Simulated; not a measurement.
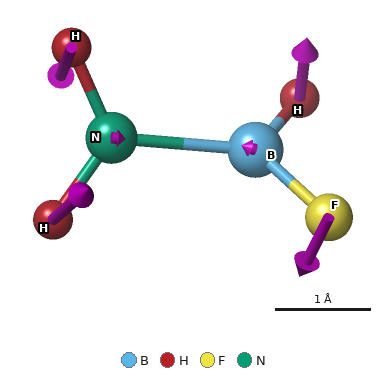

This is a relaxation of BNH3F. The starting structure is drawn; purple arrows show the displacements, magnified 2 times. The two geometries are superimposed by the best rigid fit.

The picture is a ball-and-stick view, seen at a tilt.

The run prepares the start of a later molecular dynamics calculation, from a guessed geometry.

These are results of an electronic-structure code, RKS B3LYP-D4/def2-SVP, not measurements. (no spin polarisation; force threshold 0.02 eV/Å; at most 40 steps)

**What happened in the run?**

The energy falls by 114.3 kJ/mol in 6 geometry steps. The largest force component goes from 3.2 to 0.0053 eV/Å. The largest moves after the best rigid fit, 0.59 Å, are those of H atoms. By element the largest moves are H 0.59 Å, F 0.47 Å, B 0.08 Å, N 0.08 Å. Among the contacts that change: B–N 1.550 → 1.394 Å, H–N 1.060 → 1.012 Å, B–F 1.320 → 1.340 Å, B–H 1.190 → 1.207 Å. Among the angles between lasting bonds that change: H–N–H 120.0° → 114.5°, B–N–H 120.0° → 122.7°. Among other motions, groups turn about B–N by about 65°.

Run time: the B3LYP-D4/def2-SVP relaxation behind this (6 atoms in its input) took 8.5 s on one thread of Arm Neoverse V2, with a peak memory of 0.12 GiB. Launch command: `dft run input.yaml --threads 1 --pin off --max-ram 2048MiB --backend cpu --events-out ev --progress --plain --runs-dir out`. The host was shared, and the program was a development build.
